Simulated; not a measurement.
# C_N (+1) in a 54-atom cell of GaN (F-43m)

Aim: the structure, spin and electronic states of C_N in GaN (F-43m) with charge +1. The model is a cell of 54 host atoms with 1 N taken out and 1 C put in.

Main program and level: unnamed code; plane-wave PAW DFT, r2SCAN; relaxation of all atoms of a supercell at fixed charge in a uniform background; PAW set soft_1.

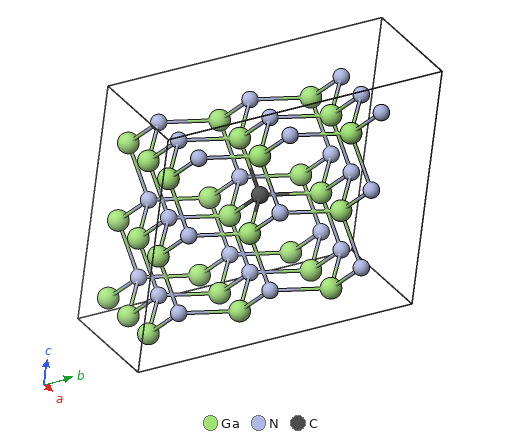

Start, viewed slightly off an axis; gallium green, nitrogen light blue, carbon dark grey.

The cell holds 54 atoms: 27 Ga, 26 N and 1 C. Cell: a = 9.542 Å, b = 9.542 Å, c = 9.542 Å, α = 60.0°, β = 60.0°, γ = 60.0°. It derives from GaN (space group F-43m). Nearest the centre at fractional (0.417, 0.417, 0.417): C28 at 0.00 Å, Ga45 at 1.95 Å, Ga33 at 1.95 Å, Ga29 at 1.95 Å, Ga27 at 1.95 Å, N46 at 3.18 Å, N34 at 3.18 Å, N44 at 3.18 Å. The cell carries charge +1.

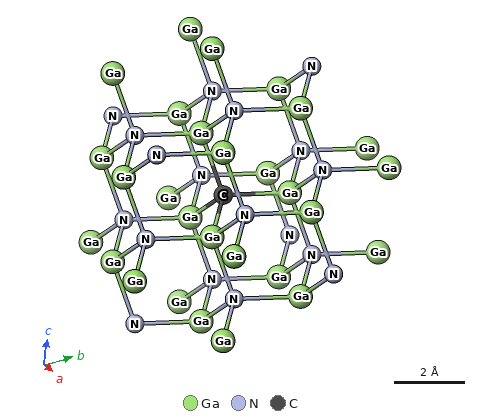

The atoms within 5 Å of the centre.

Structure file:

```xyz
54
Lattice="0.0000 6.7473 6.7473 6.7473 0.0000 6.7473 6.7473 6.7473 0.0000" Properties=species:S:1:pos:R:3 pbc="T T T"
Ga    0.0000    0.0000    0.0000
N     1.1245    1.1245    1.1245
Ga    2.2491    2.2491    0.0000
N     3.3736    3.3736    1.1245
Ga    4.4982    4.4982    0.0000
N     5.6227    5.6227    1.1245
Ga    2.2491    0.0000    2.2491
N     3.3736    1.1245    3.3736
Ga    4.4982    2.2491    2.2491
N     5.6227    3.3736    3.3736
Ga    6.7473    4.4982    2.2491
N     7.8718    5.6227    3.3736
Ga    4.4982    0.0000    4.4982
N     5.6227    1.1245    5.6227
Ga    6.7473    2.2491    4.4982
N     7.8718    3.3736    5.6227
Ga    8.9964    4.4982    4.4982
N    10.1209    5.6227    5.6227
Ga    0.0000    2.2491    2.2491
N     1.1245    3.3736    3.3736
Ga    2.2491    4.4982    2.2491
N     3.3736    5.6227    3.3736
Ga    4.4982    6.7473    2.2491
N     5.6227    7.8718    3.3736
Ga    2.2491    2.2491    4.4982
N     3.3736    3.3736    5.6227
Ga    4.4982    4.4982    4.4982
C     5.6227    5.6227    5.6227
Ga    6.7473    6.7473    4.4982
N     7.8718    7.8718    5.6227
Ga    4.4982    2.2491    6.7473
N     5.6227    3.3736    7.8718
Ga    6.7473    4.4982    6.7473
N     7.8718    5.6227    7.8718
Ga    8.9964    6.7473    6.7473
N    10.1209    7.8718    7.8718
Ga    0.0000    4.4982    4.4982
N     1.1245    5.6227    5.6227
Ga    2.2491    6.7473    4.4982
N     3.3736    7.8718    5.6227
Ga    4.4982    8.9964    4.4982
N     5.6227   10.1209    5.6227
Ga    2.2491    4.4982    6.7473
N     3.3736    5.6227    7.8718
Ga    4.4982    6.7473    6.7473
N     5.6227    7.8718    7.8718
Ga    6.7473    8.9964    6.7473
N     7.8718   10.1209    7.8718
Ga    4.4982    4.4982    8.9964
N     5.6227    5.6227   10.1209
Ga    6.7473    6.7473    8.9964
N     7.8718    7.8718   10.1209
Ga    8.9964    8.9964    8.9964
N    10.1209   10.1209   10.1209
```

Screening for the image-charge correction: ε∞ = 6.00, ε0 = 10.56, computed on the host (DFPT, PBEsol, on the r2SCAN cell), and a cell off the functional's own equilibrium shifts the ionic part.

The cell's shortest repeat is 9.5 Å.

| Quantity | Value |
| --- | --- |
| charge | +1 |
| total moment | none, the run has no spin polarisation |
| energy over the lowest state of this charge, uncorrected | 0.11 eV |
| energy gained in the first finished relaxation of this state as set up | 1.22 eV, from the randomly displaced start |
| largest displacement from the ideal sites | 0.04 Å |
| neighbours of C28 | Ga 1.93, Ga 1.97, Ga 1.98, Ga 2.00, N 3.17, N 3.17, N 3.17, N 3.18, N 3.18, N 3.19, N 3.19, N 3.20, N 3.20, N 3.22 Å |
| move of C28 off its site | 0.03 Å |

What this shows: At charge +1 the cell relaxes by 1.22 eV from its start (a figure that depends in part on that start) in its first finished relaxation; after the last one (r2SCAN) atoms stand up to 0.04 Å from the ideal sites. Another run of this charge, with another spin or start, lies 0.11 eV lower under r2SCAN at a 2×2×2 shifted mesh, a margin that sampling or further relaxation can turn. The energy fell by 1.223 eV from the randomly displaced start; against the sites as typed, Ga29 ends farthest off, by 0.04 Å, once the mean shift is taken out. The character of the states at the filling edge was not obtained, because no run with that analysis finished for this charge. What this leaves open: r2SCAN makes the gap too small and tends to spread out bound carriers.

What was the input of the first run?

The input that was used:

qp1.relax/input.yaml

```yaml
crystal:
  lattice:
    - [0.0, 2.24909694, 2.24909694]
    - [2.24909694, 0.0, 2.24909694]
    - [2.24909694, 2.24909694, 0.0]
  atoms:
    - { symbol: Ga, position: [0.0, 0.0, 0.0] }
    - { symbol: "N", position: [0.25, 0.25, 0.25] }
  supercell: [3, 3, 3]
  defects: [{ substitution: { at: 27, symbol: C } }]
total_charge: 1
basis:
  ecutwfc: 500
  xc_grid: 2
hamiltonian:
  xc: r2scan
  pseudopotentials: { kind: paw, paw: { folder: soft_1 } }
kpoints:
  mp_grid: { grid: [2, 2, 2], shift: [0.5, 0.5, 0.5] }
scf:
  occupations: { method: fixed }
  max_iter: 100
output:
  forces: true
  charged_corrections:
    epsilon: 6.0
    static_epsilon: 10.56
    defect_position: [0.416667, 0.416667, 0.416667]
relax:
  f_tol: 0.02
  max_steps: 60
  random_displacement: { amplitude: 0.05, seed: 6413 }
checkpoint:
  write: "../qp1.relax.run"
  compress: false
  write_wavefunctions: false
  write_every: 100000
```

Launch:

```
$ dft run input.yaml --threads 8 --pin off --max-ram 18841MiB --backend cpu --events-out ev --progress --plain --runs-dir out
```

Cost of the run (relaxation of atoms, r2SCAN, Ga27CN26, 54 atoms, charge +1, k-mesh 2×2×2, cutoff 500 eV): 5.7 min of wall time on 8 threads of Arm Neoverse V2, shared host.

[Logs are printed without paths, hosts, clocks, repeated set-up lines and the standing remarks that a program may print on its own settings, such as how far it seeks lower states.]

[Hosts, paths, dates, database ids (printed as entryN), source tags and the programs' standing remarks are cut or masked in the printed files.]

[A defect's name tells the site on which it was built; relaxed atoms can leave that site.]

[For some hosts the program warned that the k-mesh of the response run may be too coarse for force constants and the static dielectric constant; such warnings are not shown here.]
